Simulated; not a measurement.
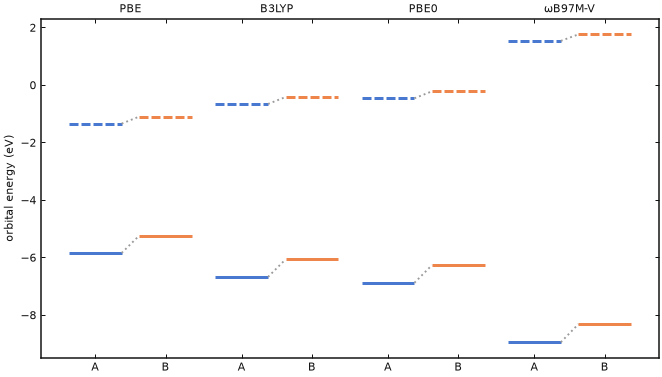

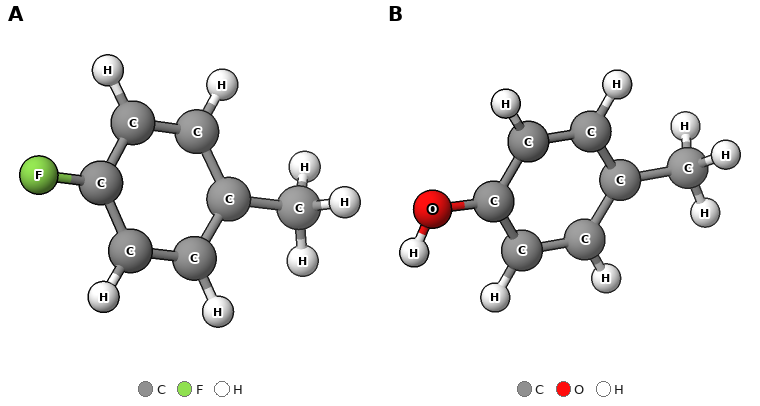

One change: A, C₇H₇F (SMILES Cc1ccc(F)cc1), becomes B, C₇H₈O (SMILES Cc1ccc(O)cc1). F on C is replaced by OH. HOMO (solid) and LUMO (dashed) computed in def2-TZVPP at PBE0-D4/def2-TZVP geometries, both minima by their frequencies, gas phase. Empty levels above zero depend strongly on the basis.

Question: What does the change do to HOMO and LUMO?

Answer: PBE: the HOMO rises by 0.60 eV, the LUMO rises by 0.25 eV, and the separation goes from 4.50 to 4.14 eV. B3LYP: the HOMO rises by 0.61 eV, the LUMO rises by 0.24 eV, and the separation goes from 6.02 to 5.65 eV. PBE0: the HOMO rises by 0.62 eV, the LUMO rises by 0.24 eV, and the separation goes from 6.42 to 6.05 eV. ωB97M-V: the HOMO rises by 0.63 eV, the LUMO rises by 0.23 eV, and the separation goes from 10.48 to 10.08 eV.

Question: Do the functionals agree on the effect?

Answer: They agree on the direction for both levels; the HOMO shift lies between 0.60 and 0.63 eV and the LUMO shift between 0.23 and 0.25 eV, while the separations themselves differ by up to 6.0 eV between functionals.
